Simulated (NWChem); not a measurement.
**A workflow on the pair BSiH5···CO**

Aim: a single-point energy (singlet CH5BOSi, PBE0/pcseg-1), then a single-point energy (singlet BSiH5, PBE0/pcseg-1), then the energy (singlet CO, PBE0/pcseg-1), then the energy (singlet BSiH5, PBE0/pcseg-1), then a single-point energy (singlet CO, PBE0/pcseg-1) of CH5BOSi and its partners. 

Program for the calculation: NWChem 7.3.0.

**1. The molecule**

CH5BOSi: 9 atoms, total charge 0, spin state singlet. The two molecules were placed rigidly side by side, at 0.8 times their contact distance; the pair isn't optimised.

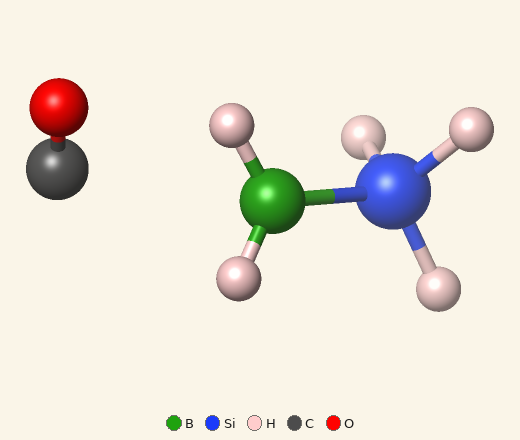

The structure, seen from a chosen angle (boron green, silicon blue, hydrogen pink, carbon dark grey, oxygen red).

**2. A single-point energy at PBE0/pcseg-1 (run 1)**

File work.nw:

```
start work
memory total 2200 mb

geometry units au noautosym nocenter noautoz
  B  -0.09815237 -2.22855402  0.39842986
  Si  0.15185839  1.50233227 -0.26826552
  H  -2.14434782 -3.17644064  0.56056836
  H   1.69633155 -3.57687361  0.64617295
  H  -1.18058750  2.08455689 -2.68465832
  H  -1.19494942  2.88447796  1.78794548
  H   2.76988496  2.51050116 -0.44023060
  C  -1.58474323 -6.79443469 -2.24798040
  O  -3.17181081 -7.20611153 -0.89966081
end

basis spherical bse
  B library pcseg-1
  Si library pcseg-1
  H library pcseg-1
  C library pcseg-1
  O library pcseg-1
end

dft
  xc pbe0
  grid fine
  convergence energy 1e-08
  maxiter 100
  mulliken
  noprint "final vectors analysis"
end

task dft energy
```

Started as:

```
$ nwchem work.nw > work.out
```

Output:

```text
[...]
          Wavefunction type:  closed shell.
          No. of atoms     :     9
          No. of electrons :    38
[...]
          Charge           :     0
          Spin multiplicity:     1
[...]
          AO basis - number of functions:    85
[...]
              XC Information
              --------------
                         PBE0 Method XC Functional
                     Hartree-Fock (Exact) Exchange  0.250
          PerdewBurkeErnzerhof Exchange Functional  0.750
            Perdew 1991 LDA Correlation Functional  1.000 local
           PerdewBurkeErnz. Correlation Functional  1.000 non-local
[...]
 d= 0,ls=0.0,diis     1   -430.1948781941 -5.44D+02  1.17D-02  5.22D-01     1.5
[...]
 d= 0,ls=0.0,diis     8   -430.2636724585 -3.03D-09  1.09D-06  6.63D-09     9.4
         Total DFT energy =     -430.263672458536
      One electron energy =     -816.650894566550
           Coulomb energy =      313.207477172247
    Exchange-Corr. energy =      -40.381775311279
 Nuclear repulsion energy =      113.561520247046
[...]
      Total Density - Mulliken Population Analysis
     ---------------------------------------------
    Atom       Charge   Shell Charges
 -----------   ------   -------------------------------------------------------
    1 B    5     5.15   2.00  0.71  0.51  1.46  0.47  0.01
    2 Si  14    13.73   2.00  1.99  0.97  0.35  5.98  2.20  0.13  0.11
    3 H    1     0.96   0.77  0.17  0.01
    4 H    1     0.96   0.77  0.18  0.01
    5 H    1     1.07   0.74  0.32  0.01
    6 H    1     1.07   0.74  0.32  0.01
    7 H    1     1.07   0.75  0.31  0.01
    8 C    6     5.88   2.00  0.91  0.91  1.62  0.36  0.08
    9 O    8     8.11   2.00  0.94  0.84  2.89  1.42  0.03
[...]
```

Run time: 10 s. Hardware: 1 thread of Intel Xeon Platinum 8559C (Emerald Rapids), shared host; peak memory 0.11 GiB.

**3. BSiH5: the energy at PBE0/pcseg-1 (run 2)**

File sp.nw:

```
echo
start sp
memory total 2200 mb

geometry units angstroms noautosym nocenter noautoz
 B       -0.051940      -1.179300       0.210840
 Si       0.080360       0.795000      -0.141960
 H       -1.134740      -1.680900       0.296640
 H        0.897660      -1.892800       0.341940
 H       -0.624740       1.103100      -1.420660
 H       -0.632340       1.526400       0.946140
 H        1.465760       1.328500      -0.232960
end

basis spherical bse
 * library pcseg-1
end

dft
 xc pbe0
 grid fine
 convergence energy 1e-08
 maxiter 100
 mulliken
 print low
end

task dft energy
```

Started as:

```
$ nwchem sp.nw > sp.out
```

Output:

```text
[...]
 d= 0,ls=0.0,diis     1   -317.0857649814 -3.65D+02  7.64D-03  1.01D-01     0.9
[...]
 d= 0,ls=0.0,diis     8   -317.1054579800 -1.35D-10  1.43D-07  1.57D-11     5.2
         Total DFT energy =     -317.105457980021
      One electron energy =     -531.527615446805
           Coulomb energy =      193.466947143051
    Exchange-Corr. energy =      -26.609242058195
 Nuclear repulsion energy =       47.564452381929
[...]
      Total Density - Mulliken Population Analysis
     ---------------------------------------------
    Atom       Charge   Shell Charges
 -----------   ------   -------------------------------------------------------
    1 B    5     5.12   2.00  0.71  0.49  1.46  0.45  0.01
    2 Si  14    13.74   2.00  1.99  0.97  0.36  5.99  2.20  0.13  0.11
    3 H    1     0.97   0.77  0.19  0.01
    4 H    1     0.96   0.77  0.18  0.01
    5 H    1     1.07   0.74  0.32  0.01
    6 H    1     1.07   0.74  0.32  0.01
    7 H    1     1.07   0.75  0.31  0.01
[...]
```

Run time: 6 s. Hardware: 1 thread of Intel Xeon Platinum 8559C (Emerald Rapids), shared host; peak memory 0.11 GiB.

**4. CO: the energy at PBE0/pcseg-1 (run 3)**

File nw.nw:

```
start nw
memory stack 880 mb heap 220 mb global 1100 mb

geometry units angstrom noautosym nocenter noautoz
   C     -0.838610    -3.595460    -1.189580
   O     -1.678450    -3.813310    -0.476080
end

basis spherical bse
   * library pcseg-1
end

dft
   xc pbe0
   mult 1
   grid fine
   convergence energy 1e-08
   maxiter 100
   mulliken
   noprint "final vectors analysis"
end

task dft energy
```

Started as:

```
$ nwchem nw.nw > nw.out
```

Output:

```text
[...]
          Wavefunction type:  closed shell.
          No. of atoms     :     2
          No. of electrons :    14
[...]
          Charge           :     0
          Spin multiplicity:     1
[...]
          AO basis - number of functions:    28
[...]
              XC Information
              --------------
                         PBE0 Method XC Functional
                     Hartree-Fock (Exact) Exchange  0.250
          PerdewBurkeErnzerhof Exchange Functional  0.750
            Perdew 1991 LDA Correlation Functional  1.000 local
           PerdewBurkeErnz. Correlation Functional  1.000 non-local
[...]
 d= 0,ls=0.0,diis     1   -113.1175613190 -1.36D+02  3.02D-02  4.01D-01     0.1
[...]
 d= 0,ls=0.0,diis     7   -113.1641156966 -1.53D-09  2.48D-07  7.65D-11     0.5
         Total DFT energy =     -113.164115696647
      One electron energy =     -198.416016069942
           Coulomb energy =       76.399650393821
    Exchange-Corr. energy =      -13.759529055255
 Nuclear repulsion energy =       22.611779034729
[...]
      Total Density - Mulliken Population Analysis
     ---------------------------------------------
    Atom       Charge   Shell Charges
 -----------   ------   -------------------------------------------------------
    1 C    6     5.88   2.00  0.91  0.93  1.62  0.35  0.08
    2 O    8     8.12   2.00  0.94  0.83  2.89  1.43  0.03
[...]
```

Wall time 1 s (1 thread of Intel Xeon Platinum 8559C (Emerald Rapids), shared host); peak memory 0.1 GiB.

**5. BSiH5 among ghost functions: a single-point energy at PBE0/pcseg-1 (with ghost functions) (run 4)**

File geom.nw:

```
start geom
memory total 2200 mb
charge 0
geometry noautosym nocenter noautoz
   B     -0.051940    -1.179300     0.210840
   Si     0.080360     0.795000    -0.141960
   H     -1.134740    -1.680900     0.296640
   H      0.897660    -1.892800     0.341940
   H     -0.624740     1.103100    -1.420660
   H     -0.632340     1.526400     0.946140
   H      1.465760     1.328500    -0.232960
   bqC     -0.838610    -3.595460    -1.189580
   bqO     -1.678450    -3.813310    -0.476080
end
basis spherical bse
   B library pcseg-1
   Si library pcseg-1
   H library pcseg-1
   bqC library C pcseg-1
   bqO library O pcseg-1
end
dft
   xc pbe0
   mult 1
   grid fine
   convergence energy 1e-08
   maxiter 100
   mulliken
   noprint "final vectors analysis"
end
task dft energy
```

Started as:

```
$ nwchem geom.nw > geom.out
```

Output:

```text
[...]
          Wavefunction type:  closed shell.
          No. of atoms     :     9
          No. of electrons :    24
[...]
          Charge           :     0
          Spin multiplicity:     1
[...]
          AO basis - number of functions:    85
[...]
              XC Information
              --------------
                         PBE0 Method XC Functional
                     Hartree-Fock (Exact) Exchange  0.250
          PerdewBurkeErnzerhof Exchange Functional  0.750
            Perdew 1991 LDA Correlation Functional  1.000 local
           PerdewBurkeErnz. Correlation Functional  1.000 non-local
[...]
 d= 0,ls=0.0,diis     1   -317.0858111783 -3.65D+02  5.14D-03  1.02D-01     1.5
[...]
 d= 0,ls=0.0,diis     8   -317.1055147123 -1.34D-10  9.77D-08  1.53D-11     9.5
         Total DFT energy =     -317.105514712297
      One electron energy =     -531.527666115775
           Coulomb energy =      193.466881941582
    Exchange-Corr. energy =      -26.609182920032
 Nuclear repulsion energy =       47.564452381929
[...]
      Total Density - Mulliken Population Analysis
     ---------------------------------------------
    Atom       Charge   Shell Charges
 -----------   ------   -------------------------------------------------------
    1 B    5     5.13   2.00  0.71  0.50  1.46  0.46  0.01
    2 Si  14    13.73   2.00  1.99  0.97  0.36  5.98  2.20  0.13  0.11
    3 H    1     0.96   0.77  0.19  0.01
    4 H    1     0.96   0.77  0.18  0.01
    5 H    1     1.07   0.74  0.32  0.01
    6 H    1     1.07   0.74  0.32  0.01
    7 H    1     1.07   0.75  0.32  0.01
    8 X    0     0.00  -0.00 -0.00  0.00 -0.00  0.00  0.00
    9 X    0    -0.00  -0.00 -0.00 -0.00 -0.00  0.00  0.00
[...]
```

Wall time 10 s (1 thread of Intel Xeon Platinum 8559C (Emerald Rapids), shared host); peak memory 0.12 GiB.

**6. CO among ghost functions: the energy at PBE0/pcseg-1 (with ghost functions) (run 5)**

File co.nw:

```
start co
memory stack 880 mb heap 220 mb global 1100 mb
charge 0
geometry units bohr noautosym nocenter noautoz
  C     -1.58474323    -6.79443469    -2.24798040
  O     -3.17181081    -7.20611153    -0.89966081
  bqB     -0.098152    -2.228554     0.398430
  bqSi     0.151858     1.502332    -0.268266
  bqH     -2.144348    -3.176441     0.560568
  bqH      1.696332    -3.576874     0.646173
  bqH     -1.180587     2.084557    -2.684658
  bqH     -1.194949     2.884478     1.787945
  bqH      2.769885     2.510501    -0.440231
end
basis "ao basis" spherical bse
  C library pcseg-1
  O library pcseg-1
  bqB library B pcseg-1
  bqSi library Si pcseg-1
  bqH library H pcseg-1
end
dft
  xc pbe0
  grid fine
  convergence energy 1e-08
  iterations 100
  mulliken
  noprint "final vectors analysis"
end
task dft
```

Started as:

```
$ nwchem co.nw > co.out
```

Output:

```text
[...]
          Wavefunction type:  closed shell.
          No. of atoms     :     9
          No. of electrons :    14
[...]
          Charge           :     0
          Spin multiplicity:     1
[...]
          AO basis - number of functions:    85
[...]
              XC Information
              --------------
                         PBE0 Method XC Functional
                     Hartree-Fock (Exact) Exchange  0.250
          PerdewBurkeErnzerhof Exchange Functional  0.750
            Perdew 1991 LDA Correlation Functional  1.000 local
           PerdewBurkeErnz. Correlation Functional  1.000 non-local
[...]
 d= 0,ls=0.0,diis     1   -113.1179443044 -1.36D+02  9.94D-03  4.02D-01     1.2
[...]
 d= 0,ls=0.0,diis     7   -113.1646654989 -1.83D-09  8.35D-08  8.82D-11     7.2
         Total DFT energy =     -113.164665498867
      One electron energy =     -198.402500777555
           Coulomb energy =       76.383351902753
    Exchange-Corr. energy =      -13.757294090371
 Nuclear repulsion energy =       22.611777466306
[...]
      Total Density - Mulliken Population Analysis
     ---------------------------------------------
    Atom       Charge   Shell Charges
 -----------   ------   -------------------------------------------------------
    1 C    6     5.87   2.00  0.91  0.92  1.62  0.35  0.08
    2 O    8     8.12   2.00  0.94  0.84  2.89  1.43  0.03
    3 X    0     0.00   0.00  0.00 -0.00 -0.00  0.01 -0.00
    4 X    0     0.00   0.00  0.00 -0.00  0.00 -0.00 -0.00  0.00 -0.00
    5 X    0     0.00   0.00  0.00 -0.00
    6 X    0     0.00  -0.00  0.00 -0.00
    7 X    0    -0.00  -0.00 -0.00 -0.00
    8 X    0     0.00  -0.00  0.00 -0.00
    9 X    0    -0.00  -0.00 -0.00 -0.00
[...]
```

It took 7.8 s on 1 thread of Intel Xeon Platinum 8559C (Emerald Rapids), shared host; peak memory 0.11 GiB.

**7. Summary of results**

```
                                                                                                               quantity          value
                                                                                      run 1, PBE0/pcseg-1: total energy  -430.26367 Eh
                                                                                     run 1, PBE0/pcseg-1: dipole moment         0.50 D
                                                                                                    BSiH5: total energy  -317.10546 Eh
                                                                                                       CO: total energy  -113.16412 Eh
                                                                                                      CO: dipole moment         0.04 D
                                                                              BSiH5 among ghost functions: total energy  -317.10551 Eh
                                                                             BSiH5 among ghost functions: dipole moment         0.37 D
                                                                                 CO among ghost functions: total energy  -113.16467 Eh
                                                                                CO among ghost functions: dipole moment         0.05 D
              interaction energy of the rigid parts BSiH5 and CO (parts in their own basis; closest atoms 2.33 Å apart)       0.161 eV
interaction energy of the rigid parts BSiH5 and CO (parts in the whole basis, counterpoise; closest atoms 2.33 Å apart)       0.177 eV
```

**Reading.** The interaction energy of the rigid parts BSiH5 and CO (parts in their own basis; closest atoms 2.33 Å apart) is 0.16 eV (3.7 kcal/mol): the parts repel at this shape. Without counterpoise this holds the superposition error of the basis. The interaction energy of the rigid parts BSiH5 and CO (parts in the whole basis, counterpoise; closest atoms 2.33 Å apart) is 0.18 eV (4.1 kcal/mol): the parts repel at this shape. The basis-set superposition error is 1.6 kJ/mol.
